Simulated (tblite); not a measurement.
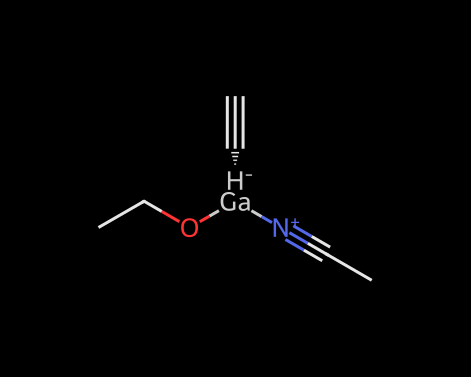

(Drawn from a calculation with tblite.)

Skeletal drawing of a molecule.

Transcribe the drawing into SMILES.

Answer. C#[C][Ga@H-]([N+]#CC)[O]CC

What is the molecular formula?

Answer. C6H10GaNO.

An optimisation with GFN2-xTB gave a structure of which point group?

Answer. C1.

The GFN2-xTB harmonic vibrations run behind this (19 atoms in its input) needed 1.4 s of wall time on one thread of Arm Neoverse N1, with a peak memory of 0.18 GiB. The host was shared with other jobs.
